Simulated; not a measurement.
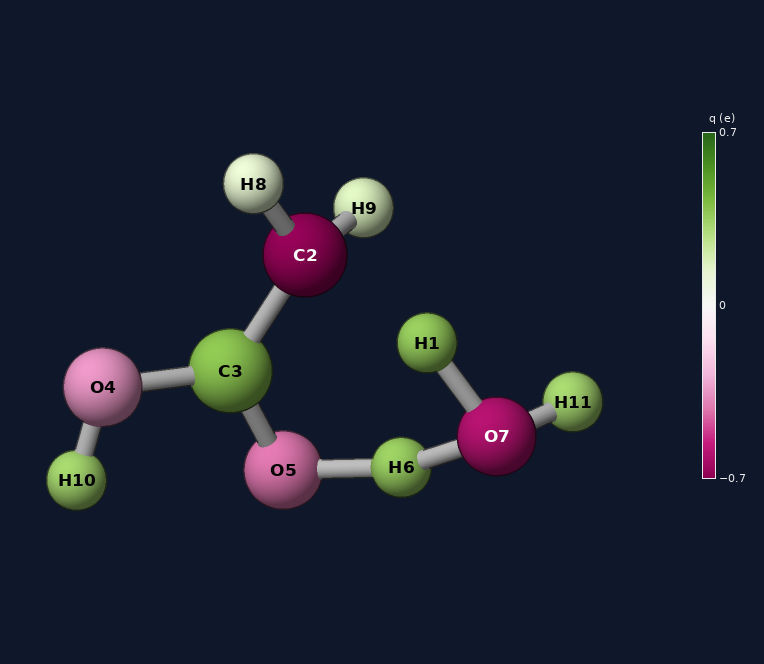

Atoms are coloured by their Mulliken charges. The computed structure is the end point of a PBE0-D4/def2-TZVP saddle-point search. Method: RKS PBE0-D4/def2-TZVP.

**Which atom carries the highest charge (most positive or least negative)?**

C3 (0.38 e).

**And the lowest?**

C2 (−0.68 e).

List the Mulliken charges.

```
atom  value (e)
  H1       0.36
  C2      −0.68
  C3       0.38
  O4      −0.35
  O5      −0.42
  H6       0.35
  O7      −0.60
  H8       0.13
  H9       0.17
 H10       0.33
 H11       0.33
```

Mulliken values depend strongly on the basis set and can even reverse the polarity of a bond.

Cost: the PBE0-D4/def2-TZVP vibrational analysis behind this (11 atoms in its input) took 2.4 min of wall time on 4 threads of Intel Xeon Platinum 8259CL. The host was shared, and the program was a development build.
